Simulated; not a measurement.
# Dielectric response of SiC (10-10) films, part 2 of 5

Wanted: ε of wurtzite SiC (10-10) by finite fields on slabs, and the band edges against the vacuum where run.

Plane-wave DFT, r2SCAN, built-in PAW (set soft_1); PAW set soft_1 (the session's first sound run).

So far, gap on the k-mesh (eV): step 2 (relaxation, 12 atoms, units 3) 1.65.

### 3. The relaxed film, single point, 12 atoms, units 3

The film was relaxed beforehand; a single point on the relaxed positions gives its levels and potential.

Contents of input.yaml:

```yaml
crystal:
  lattice:
    - [3.08, 0.0, 0.0]
    - [0.0, 5.05, 0.0]
    - [0.0, 0.0, 24.2238359019]
  atoms:
    - { symbol: Si, position: [0.0, 0.023457406, 0.3821482778] }
    - { symbol: C, position: [0.0, 0.3640882974, 0.3757951338] }
    - { symbol: Si, position: [0.5, 0.4918159772, 0.405201152] }
    - { symbol: C, position: [0.5, 0.8653667909, 0.40655464] }
    - { symbol: Si, position: [0.5, 0.0029645242, 0.482868176] }
    - { symbol: C, position: [0.5, 0.3773070157, 0.4822130807] }
    - { symbol: Si, position: [0.0, 0.5029645142, 0.5171318335] }
    - { symbol: C, position: [0.0, 0.8773070068, 0.5177869109] }
    - { symbol: Si, position: [0.0, -0.0081840079, 0.5947988535] }
    - { symbol: C, position: [0.0, 0.3653667968, 0.5934453476] }
    - { symbol: Si, position: [0.5, 0.5234573845, 0.6178517308] }
    - { symbol: C, position: [0.5, 0.8640882943, 0.6242048635] }
kpoints:
  mp_grid: { grid: [8, 6, 1] }
hamiltonian:
  xc: r2scan
  pseudopotentials: { kind: paw, paw: { folder: soft_1 } }
scf:
  occupations: { method: fixed }
  convergence: { dr2_threshold: 1.0e-09 }
efield:
  axis: 3
  dipole_correction: true
  ramp_position: 0.97
  ramp_width: 0.06
output:
  eigenvalues: true
  write_potential: true
  write_density: true
  volumetric_format: npy
```

The run is started by

```console
$ dft run input.yaml --threads 4 --pin off --max-ram 8192MiB --backend cpu --events-out ev --progress --plain --runs-dir out
```

Numbers of over 12 decimals in the logs are rounded to 6 here.

The log of the run:

```text
[...]
Crystal: 12 atoms, lattice volume = 376.778 Å³
Basis set: ecut = 500 eV, 9633 PW (Γ), exchange–correlation on 96×160×720 points (64 copies of the dense FFT grid, shifted against one another)
Bands: 36, of which v1, the nominal top of the filled ones, is band 24 counted from 1 (23 counted from 0)
Symmetry: 2 space group operations
k-points: 20 of 48 (time reversal used)
[...]
SCF iter   1: F=—  HF=-5353.782721 eV  |F-HF|=—  |Δ(HF+E_count)|=         —  Δρ=8.84e-2  dr2=4.10e1  dr2_τ=3.72e0  ethr=3.10e-3  p=0.000 e·Å  D=6.73e-14 V/Å  ΔV_dip=-0.00 eV  dr2_dipole=3.90e-8  V_vac-E_F(+/−)=10.14/10.14 eV  ⟨swp⟩=5.5  Hψ=3911  notcnv=0  defer=193
[...]
SCF iter  13: F=-5342.949227 eV  HF=-5342.949227 eV  |F-HF|=1.69e-10  |Δ(HF+E_count)|=   3.15e-9  Δρ=2.20e-7  dr2=1.57e-10  dr2_τ=4.97e-12  ethr=2.08e-12  p=0.000 e·Å  D=8.93e-8 V/Å  ΔV_dip=-0.00 eV  dr2_dipole=1.00e-13  V_vac-E_F(+/−)=5.54/5.54 eV  ⟨swp⟩=21.8  Hψ=5490  notcnv=0
SCF 1 converged in 13 iterations: F = -5342.949227 eV  dr2 = 1.57e-10
[...]
SCF converged after 13 iterations
[...]
Free energy (F): -5342.949227 eV
[...]
Internal energy: -5342.949227 eV  (E = F + TS)
E sigma→0 (E₀):  -5342.949227 eV
Fermi energy:    -0.532865 eV
Dipole field:    D = 0.000000 V/Å  (p = 0.000001 e·Å, saw-weighted, corrected)
Work function:   Φ+ = 5.5440 eV   Φ− = 5.5440 eV
[...]
--- Band table (eV; the first three rows and the last of 20) ---
  k-point 0: bands = [... 20 lower, -1.3750, -1.2956, -0.9959, -0.5545, 2.1524, 2.4105, 2.9110, 3.5485, ... 8 higher]
  k-point 1: bands = [... 20 lower, -1.8073, -1.4109, -1.1367, -0.6878, 2.1216, 2.4307, 2.8352, 3.3149, ... 8 higher]
  k-point 2: bands = [... 20 lower, -2.0778, -1.4875, -1.4669, -0.8821, 1.9856, 2.2227, 3.0706, 3.2295, ... 8 higher]
  k-point 19: bands = [... 20 lower, -2.8607, -2.8607, -1.0337, -1.0337, 1.1208, 1.1208, 3.5344, 3.5344, ... 8 higher]
```

Run time: 15 s. Hardware: 4 threads of Intel Xeon Platinum 8488C (Sapphire Rapids), shared host; peak memory 1.5 GiB; 58 s of CPU time.

This step gave:

- dipole along the normal: 8.33e-7 e·Å

Running mean over 2.667 Å of the planar mean; the ramp of the sawtooth is left out. Electron's electrostatic potential energy less the highest filled level against z:

```tsv
z (Å)	electron's electrostatic potential energy less the highest filled level (eV)
3	5.54
4	5.54
5	5.54
6	5.52
7	5.07
8	0.734
9	-5.44
10	-7.22
11	-7.16
12	-6.84
13	-6.97
14	-7.40
15	-6.09
16	-0.872
17	4.65
18	5.49
19	5.54
20	5.54
21	5.54
```

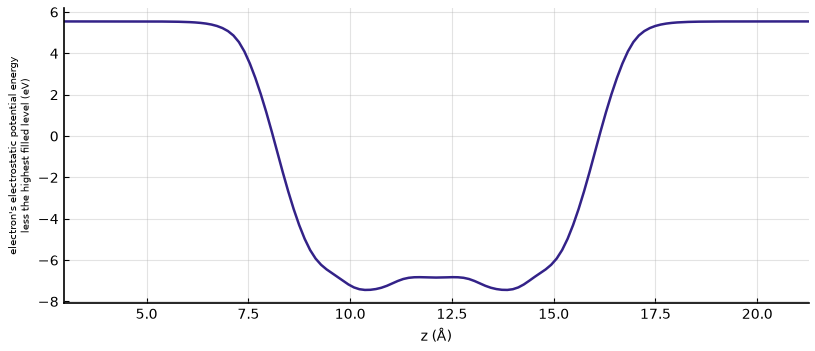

Electron's electrostatic potential energy less the highest filled level against z.

The gap is 1.65 eV, with the valence edge 5.54 eV and the conduction edge 3.89 eV under the upper vacuum level.

### 4. Atoms held, 12 atoms, units 3, field 0.05 V/Å

A sawtooth potential applies the field, turning back in the middle of the vacuum. With the dipole correction the typed value is the field outside the slab. The induced dipole is small, so the SCF threshold is tight.

input.yaml, as its differences from that of step 3:

```diff
@@ -25,3 +25,3 @@
   occupations: { method: fixed }
-  convergence: { dr2_threshold: 1.0e-09 }
+  convergence: { dr2_threshold: 1.0e-10 }
 efield:
@@ -29,6 +29,6 @@
   dipole_correction: true
-  ramp_position: 0.97
-  ramp_width: 0.06
+  ramp_position: 0.9338
+  ramp_width: 0.1324
+  amplitude: 0.05
 output:
-  eigenvalues: true
   write_potential: true
```

The log of the run:

```text
[...]
Crystal: 12 atoms, lattice volume = 376.778 Å³
Basis set: ecut = 500 eV, 9633 PW (Γ), exchange–correlation on 96×160×720 points (64 copies of the dense FFT grid, shifted against one another)
Bands: 36, of which v1, the nominal top of the filled ones, is band 24 counted from 1 (23 counted from 0)
Symmetry: 2 space group operations
k-points: 20 of 48 (time reversal used)
[...]
SCF iter   1: F=—  HF=-5353.785998 eV  |F-HF|=—  |Δ(HF+E_count)|=         —  Δρ=8.84e-2  dr2=4.10e1  dr2_τ=3.72e0  ethr=3.10e-3  p=0.000 e·Å  D=2.42e-13 V/Å  ΔV_dip=-0.00 eV  dr2_dipole=3.74e-3  V_vac-E_F(+/−)=10.60/9.58 eV  ⟨swp⟩=5.6  Hψ=3914  notcnv=0  defer=194
[...]
SCF iter  14: F=-5342.950056 eV  HF=-5342.950056 eV  |F-HF|=5.37e-11  |Δ(HF+E_count)|=  4.54e-10  Δρ=1.25e-7  dr2=5.08e-11  dr2_τ=2.44e-12  ethr=1.00e-12  p=0.033 e·Å  D=1.59e-2 V/Å  ΔV_dip=-0.39 eV  dr2_dipole=9.61e-14  V_vac-E_F(+/−)=5.85/5.21 eV  ⟨swp⟩=21.9  Hψ=5664  notcnv=0
SCF 1 converged in 14 iterations: F = -5342.950056 eV  dr2 = 5.08e-11
[...]
SCF converged after 14 iterations
[...]
Free energy (F): -5342.950056 eV
[...]
Internal energy: -5342.950056 eV  (E = F + TS)
E sigma→0 (E₀):  -5342.950056 eV
Fermi energy:    -0.532625 eV
Dipole field:    D = 0.015924 V/Å  (p = 0.033156 e·Å, saw-weighted, corrected)
Work function:   not extracted (applied field tilts the vacuum); planar V_es + V_field profile in the machine report
[...]
--- Band table (eV; the first three rows and the last of 20) ---
  k-point 0: bands = [... 20 lower, -1.3750, -1.2960, -0.9959, -0.5543, 2.1504, 2.4117, 2.9111, 3.5482, ... 8 higher]
  k-point 1: bands = [... 20 lower, -1.8073, -1.4113, -1.1367, -0.6876, 2.1196, 2.4321, 2.8351, 3.3146, ... 8 higher]
  k-point 2: bands = [... 20 lower, -2.0779, -1.4875, -1.4674, -0.8819, 1.9828, 2.2250, 3.0703, 3.2294, ... 8 higher]
  k-point 19: bands = [... 20 lower, -2.8619, -2.8594, -1.0513, -1.0165, 1.1033, 1.1380, 3.5300, 3.5383, ... 8 higher]
```

The job ended after 16 s (4 threads; peak memory 1.5 GiB; 60 s of CPU time).

This step gave:

* gap on the k-mesh: 1.636 eV
* dipole along the normal: 0.03316 e·Å

The dipole is 0.0332 e·Å, and the gap on the mesh 1.636 eV.

### 5. Atoms held, 12 atoms, units 3, field -0.05 V/Å

input.yaml, as its differences from that of step 4:

```diff
@@ -31,3 +31,3 @@
   ramp_width: 0.1324
-  amplitude: 0.05
+  amplitude: -0.05
 output:
```

The log of the run:

```text
[...]
Crystal: 12 atoms, lattice volume = 376.778 Å³
Basis set: ecut = 500 eV, 9633 PW (Γ), exchange–correlation on 96×160×720 points (64 copies of the dense FFT grid, shifted against one another)
Bands: 36, of which v1, the nominal top of the filled ones, is band 24 counted from 1 (23 counted from 0)
Symmetry: 2 space group operations
k-points: 20 of 48 (time reversal used)
[...]
k-point 0: bands = [... 20 lower, -1.3750, -1.2960, -0.9959, -0.5543, 2.1504, 2.4117, 2.9111, 3.5482, ... 8 higher]
  k-point 1: bands = [... 20 lower, -1.8073, -1.4113, -1.1367, -0.6876, 2.1196, 2.4321, 2.8351, 3.3146, ... 8 higher]
  k-point 2: bands = [... 20 lower, -2.0779, -1.4875, -1.4674, -0.8819, 1.9828, 2.2250, 3.0703, 3.2294, ... 8 higher]
  k-point 19: bands = [... 20 lower, -2.8619, -2.8594, -1.0513, -1.0165, 1.1033, 1.1380, 3.5300, 3.5383, ... 8 higher]
[key lines of the parts left out:]
SCF converged after 14 iterations
Free energy (F): -5342.950056 eV
Fermi energy:    -0.532625 eV
Dipole field:    D = -0.015923 V/Å  (p = -0.033155 e·Å, saw-weighted, corrected)
```

The job ended after 16 s (4 threads; peak memory 1.5 GiB).

The dipole is -0.0332 e·Å, and the gap on the mesh 1.636 eV.

### 6. Response with the atoms held, 12 atoms, units 3

This step: plane-wave DFT, r2SCAN, built-in PAW (set soft_1); response to a field along the normal, atoms held; PAW set soft_1.

The two fields give this film's response with the atoms held: the electronic part.

Numbers from this step:

- equivalent conductor thickness p/(ε₀AE): 7.714 Å
- distance between the outer atoms: 6.017 Å
- thickness: 8.002 Å

Local field over the applied field, running mean. From the potentials at -0.05 and 0.05 V/Å; running mean over 2.667 Å, taken twice. Local field over applied field against z:

```tsv
z (Å)	local field over applied field
6	0.929
8	0.504
10	0.135
12	0.110
14	0.122
16	0.443
18	0.903
20	0.994
```

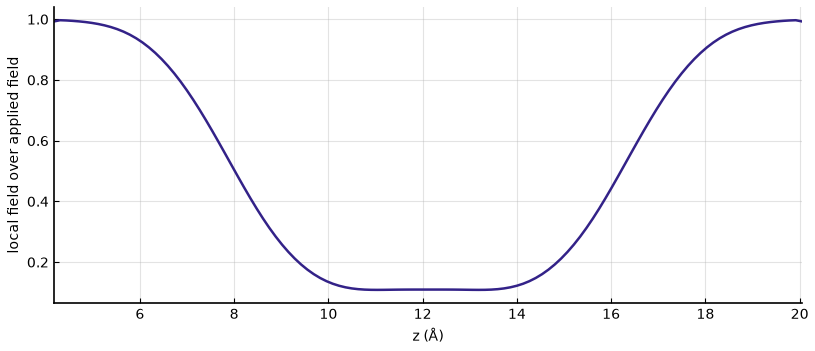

Local field over applied field, plotted against z.

The induced electron density oscillates, so the rows of the table below give means over windows of 1 Å about each position, cut where the curve ends. Its maxima inside the range that stand out by 2 % of the span (Å: e/Å³ per V/Å): 8.2: 0.00334, 11.7: 0.00139, 14.3: 0.00103. Its minima: 10.0: -0.00103, 12.5: -0.00139, 16.0: -0.00334.

Electrons, planar mean, per unit field. Induced electron density against z; means over each step:

```tsv
z (Å)	induced electron density (e/Å³ per V/Å)
5	2.2e-5
6	1.8e-4
7	0.00110
8	0.00293
9	0.00117
10	-7.3e-4
11	1.5e-4
12	2.7e-4
13	-4.7e-4
14	6.8e-4
15	-5.8e-4
16	-0.00288
17	-0.00152
18	-2.8e-4
19	-3.6e-5
20	-5.6e-6
```

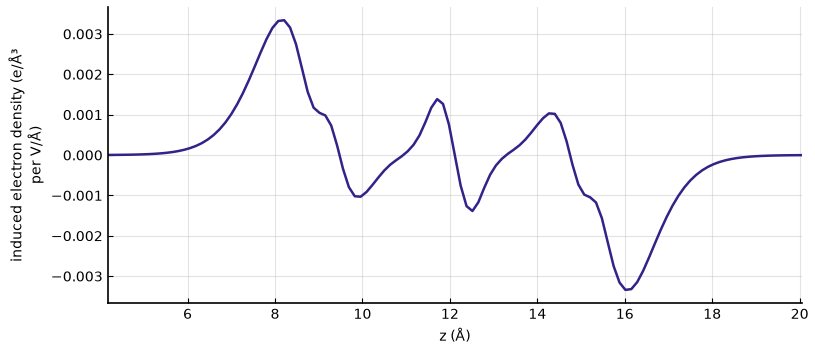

Induced electron density, plotted against z.

By hand: between -0.05 and 0.05 V/Å the dipole changes by 0.06631 e·Å, a slope of 0.6631 e·Å²/V. A perfect conductor of thickness t has p = ε₀AEt, so t = 180.95 × 0.6631 / 15.554 = 7.71 Å (e/ε₀ = 180.95 V·Å, A in Å²).

The induced dipole is that of a conductor 7.71 Å thick.

### 7. Field on, atoms free, 12 atoms, field 0.05 V/Å

This step: plane-wave DFT, r2SCAN, built-in PAW (set soft_1); PAW set soft_1.

Now the atoms may follow the field. A weak field makes forces of meV/Å to tens of meV/Å, so the force tolerance is set well below the usual one.

input.yaml, as its differences from that of step 5:

```diff
@@ -31,3 +31,6 @@
   ramp_width: 0.1324
-  amplitude: -0.05
+  amplitude: 0.05
+relax:
+  f_tol: 0.0006
+  max_steps: 70
 output:
```

The log of the run:

```text
[...]
Crystal: 12 atoms, lattice volume = 376.778 Å³
Basis set: ecut = 500 eV, 9633 PW (Γ), exchange–correlation on 96×160×720 points (64 copies of the dense FFT grid, shifted against one another)
Bands: 36, of which v1, the nominal top of the filled ones, is band 24 counted from 1 (23 counted from 0)
Symmetry: 2 space group operations
k-points: 20 of 48 (time reversal used)
[...]
SCF iter   1: F=—  HF=-5353.785999 eV  |F-HF|=—  |Δ(HF+E_count)|=         —  Δρ=8.84e-2  dr2=4.10e1  dr2_τ=3.72e0  ethr=3.10e-3  p=0.000 e·Å  D=2.27e-13 V/Å  ΔV_dip=-0.00 eV  dr2_dipole=3.74e-3  V_vac-E_F(+/−)=10.60/9.58 eV  ⟨swp⟩=5.6  Hψ=3914  notcnv=0  defer=194
[...]
SCF iter  14: F=-5342.950056 eV  HF=-5342.950056 eV  |F-HF|=4.18e-11  |Δ(HF+E_count)|=  4.37e-10  Δρ=1.26e-7  dr2=5.12e-11  dr2_τ=2.46e-12  ethr=1.00e-12  p=0.033 e·Å  D=1.59e-2 V/Å  ΔV_dip=-0.39 eV  dr2_dipole=9.40e-14  V_vac-E_F(+/−)=5.85/5.21 eV  ⟨swp⟩=9.0  Hψ=4134  notcnv=0
SCF 1 converged in 14 iterations: F = -5342.950056 eV  dr2 = 5.12e-11
[...]
relax step   1: F+E_penalty+E_count = -5342.95005582 eV  Δ(F+E_penalty+E_count) = +0.000e0 eV  max|allowed force component| = 1.752e-2 eV/Å  Δτ_max = 0.0000 Å  (14 SCF iters, accepted)
[...]
SCF iter   7: F=-5342.950086 eV  HF=-5342.950086 eV  |F-HF|=7.28e-11  |Δ(HF+E_count)|=  3.64e-10  Δρ=1.38e-7  dr2=5.30e-11  dr2_τ=2.94e-12  ethr=1.00e-12  p=0.034 e·Å  D=1.63e-2 V/Å  ΔV_dip=-0.40 eV  dr2_dipole=1.41e-12  V_vac-E_F(+/−)=5.84/5.22 eV  ⟨swp⟩=8.3  Hψ=4124  notcnv=0
SCF 2 converged in 7 iterations: F = -5342.950086 eV  dr2 = 5.30e-11
relax step   2: F+E_penalty+E_count = -5342.95008570 eV  Δ(F+E_penalty+E_count) = -2.989e-5 eV  max|allowed force component| = 8.281e-3 eV/Å  Δτ_max = 0.0009 Å  (7 SCF iters, accepted)
SCF iter   1: F=—  HF=-5342.950117 eV  |F-HF|=—  |Δ(HF+E_count)|=         —  Δρ=5.61e-5  dr2=2.04e-5  dr2_τ=1.01e-5  ethr=4.10e-7  p=0.034 e·Å  D=1.63e-2 V/Å  ΔV_dip=-0.40 eV  dr2_dipole=5.39e-6  V_vac-E_F(+/−)=5.84/5.22 eV  ⟨swp⟩=2.5  Hψ=1508  notcnv=0  defer=200
[...]
SCF iter   7: F=-5342.950094 eV  HF=-5342.950094 eV  |F-HF|=6.37e-11  |Δ(HF+E_count)|=  6.93e-10  Δρ=1.68e-7  dr2=7.01e-11  dr2_τ=4.12e-12  ethr=1.00e-12  p=0.035 e·Å  D=1.67e-2 V/Å  ΔV_dip=-0.40 eV  dr2_dipole=1.86e-13  V_vac-E_F(+/−)=5.84/5.22 eV  ⟨swp⟩=7.0  Hψ=4570  notcnv=0
SCF 3 converged in 7 iterations: F = -5342.950094 eV  dr2 = 7.01e-11
relax step   3: F+E_penalty+E_count = -5342.95009373 eV  Δ(F+E_penalty+E_count) = -8.024e-6 eV  max|allowed force component| = 1.043e-3 eV/Å  Δτ_max = 0.0006 Å  (7 SCF iters, accepted)
SCF iter   1: F=—  HF=-5342.950111 eV  |F-HF|=—  |Δ(HF+E_count)|=         —  Δρ=1.28e-5  dr2=7.04e-7  dr2_τ=5.64e-7  ethr=2.12e-8  p=0.035 e·Å  D=1.67e-2 V/Å  ΔV_dip=-0.40 eV  dr2_dipole=4.48e-9  V_vac-E_F(+/−)=5.84/5.22 eV  ⟨swp⟩=2.5  Hψ=1473  notcnv=0  defer=139
[...]
SCF iter   6: F=-5342.950094 eV  HF=-5342.950094 eV  |F-HF|=2.36e-11  |Δ(HF+E_count)|=  6.91e-11  Δρ=1.08e-7  dr2=3.73e-11  dr2_τ=7.81e-13  ethr=1.00e-12  p=0.035 e·Å  D=1.67e-2 V/Å  ΔV_dip=-0.40 eV  dr2_dipole=4.77e-12  V_vac-E_F(+/−)=5.84/5.22 eV  ⟨swp⟩=8.1  Hψ=3883  notcnv=0
SCF 4 converged in 6 iterations: F = -5342.950094 eV  dr2 = 3.73e-11
relax step   4: F+E_penalty+E_count = -5342.95009398 eV  Δ(F+E_penalty+E_count) = -2.480e-7 eV  max|allowed force component| = 1.815e-4 eV/Å  Δτ_max = 0.0001 Å  (6 SCF iters, accepted)
NSCF: frozen V_eff on 20 k-points
[...]
SCF iter   2: F=-5342.950094 eV  HF=-5342.950094 eV  |F-HF|=7.28e-12  |Δ(HF+E_count)|=  3.55e-11  Δρ=5.91e-8  dr2=1.38e-11  dr2_τ=2.13e-13  ethr=1.00e-12  p=0.035 e·Å  D=1.67e-2 V/Å  ΔV_dip=-0.40 eV  dr2_dipole=3.56e-12  V_vac-E_F(+/−)=5.84/5.22 eV  ⟨swp⟩=7.2  Hψ=3602  notcnv=0
SCF 5 converged in 2 iterations: F = -5342.950094 eV  dr2 = 1.38e-11
[...]
SCF converged after 2 iterations
[...]
Free energy (F): -5342.950094 eV
[...]
Internal energy: -5342.950094 eV  (E = F + TS)
E sigma→0 (E₀):  -5342.950094 eV
Fermi energy:    -0.532814 eV
Dipole field:    D = 0.016661 V/Å  (p = 0.034691 e·Å, saw-weighted, corrected)
Work function:   not extracted (applied field tilts the vacuum); planar V_es + V_field profile in the machine report
[...]
--- Forces (eV/Å), atoms counted from 1 ---
  atom   1  Si     0.00000000    -0.00002221    -0.00010030
  atom   2  C      0.00000000    -0.00003804     0.00006281
  atom   3  Si     0.00000000     0.00000121    -0.00016685
  atom   4  C      0.00000000     0.00002848    -0.00006913
  atom   5  Si     0.00000000    -0.00017208     0.00012469
  atom   6  C      0.00000000    -0.00006608     0.00015494
  atom   7  Si     0.00000000     0.00017977     0.00009406
  atom   8  C      0.00000000     0.00004448     0.00013238
  atom   9  Si     0.00000000     0.00001691    -0.00014132
  atom  10  C      0.00000000    -0.00004448    -0.00004058
  atom  11  Si     0.00000000    -0.00000153    -0.00010053
  atom  12  C      0.00000000     0.00006284     0.00004409
  max |Σ_I F_I| component: 1.07e-5 eV/Å
--- Band table (eV; the first three rows and the last of 20) ---
  k-point 0: bands = [... 20 lower, -1.3751, -1.2959, -0.9960, -0.5544, 2.1516, 2.4108, 2.9109, 3.5482, ... 8 higher]
  k-point 1: bands = [... 20 lower, -1.8074, -1.4112, -1.1369, -0.6877, 2.1209, 2.4311, 2.8350, 3.3146, ... 8 higher]
  k-point 2: bands = [... 20 lower, -2.0780, -1.4877, -1.4672, -0.8820, 1.9846, 2.2234, 3.0703, 3.2293, ... 8 higher]
  k-point 19: bands = [... 20 lower, -2.8614, -2.8600, -1.0455, -1.0223, 1.1115, 1.1299, 3.5306, 3.5376, ... 8 higher]
--- Relaxed structure (4 steps of the walk, 4 accepted, 0 SCFs on fresh bases) ---
  F+E_penalty+E_count = -5342.95009398 eV   max|allowed force component| = 1.815e-4 eV/Å
  atoms:
    - { symbol: Si, position: [0.0, 0.023514, 0.382180] }
    - { symbol: C, position: [0.0, 0.364156, 0.375754] }
    - { symbol: Si, position: [0.5, 0.491820, 0.405211] }
    - { symbol: C, position: [0.5, 0.865377, 0.406547] }
    - { symbol: Si, position: [0.5, 0.00297497, 0.482888] }
    - { symbol: C, position: [0.5, 0.377314, 0.482200] }
    - { symbol: Si, position: [0.0, 0.502950, 0.517152] }
    - { symbol: C, position: [0.0, 0.877297, 0.517773] }
    - { symbol: Si, position: [0.0, -0.0081864, 0.594810] }
    - { symbol: C, position: [0.0, 0.365351, 0.593438] }
    - { symbol: Si, position: [0.5, 0.523403, 0.617882] }
    - { symbol: C, position: [0.5, 0.864029, 0.624165] }
```

Wall time 41 s (4 threads); peak memory 1.6 GiB; 2.7 min of CPU time.

No atom moved by 0.005 Å in the relaxation.

Numbers from this step:

```yaml
gap_on_the_k_mesh: 1.644 eV
dipole_along_the_normal: 0.03469 e·Å
```

The relaxation took 4 steps and lowered the energy by 3.8e-5 eV; the largest force on the free atoms ends at 1.8e-4 eV/Å.

The dipole is 0.0347 e·Å, and the gap on the mesh 1.644 eV.

### 8. Field on, atoms free, 12 atoms, field -0.05 V/Å

The opposite sign, again from the field-free geometry; the difference of the two cancels what relaxes without a field.

input.yaml, as its differences from that of step 7:

```diff
@@ -31,3 +31,3 @@
   ramp_width: 0.1324
-  amplitude: 0.05
+  amplitude: -0.05
 relax:
```

The log of the run:

```text
[...]
Crystal: 12 atoms, lattice volume = 376.778 Å³
Basis set: ecut = 500 eV, 9633 PW (Γ), exchange–correlation on 96×160×720 points (64 copies of the dense FFT grid, shifted against one another)
Bands: 36, of which v1, the nominal top of the filled ones, is band 24 counted from 1 (23 counted from 0)
Symmetry: 2 space group operations
k-points: 20 of 48 (time reversal used)
[...]
- { symbol: Si, position: [0.5, 0.0029503, 0.482848] }
    - { symbol: C, position: [0.5, 0.377297, 0.482227] }
    - { symbol: Si, position: [0.0, 0.502975, 0.517112] }
    - { symbol: C, position: [0.0, 0.877314, 0.517800] }
    - { symbol: Si, position: [0.0, -0.00818018, 0.594789] }
    - { symbol: C, position: [0.0, 0.365377, 0.593453] }
    - { symbol: Si, position: [0.5, 0.523514, 0.617820] }
    - { symbol: C, position: [0.5, 0.864156, 0.624246] }
[key lines of the parts left out:]
SCF converged after 2 iterations
Free energy (F): -5342.950094 eV
Fermi energy:    -0.532814 eV
Dipole field:    D = -0.016661 V/Å  (p = -0.034691 e·Å, saw-weighted, corrected)
```

Run time: 42 s. Hardware: 4 threads; peak memory 1.5 GiB.

Hardly anything moved in the relaxation; the energy changed by under 0.2 meV an atom.

The relaxation took 4 steps and lowered the energy by 3.8e-5 eV; the largest force on the free atoms ends at 1.8e-4 eV/Å.

The dipole is -0.0347 e·Å, and the gap on the mesh 1.644 eV.

(Continued in part 3 of 5.)

[Logs are printed without paths, hosts, clocks, repeated set-up lines and the standing remarks that a program may print on its own settings, such as how far it seeks lower states.]

[Hosts, paths, dates, database ids (printed as entryN), source tags and the programs' standing remarks are cut or masked in the printed files.]

[Maps of the electrostatic potential energy from the program leave out the sawtooth potential of an applied field or a dipole correction, so their vacuum need not be flat; planar profiles and work functions include it.]
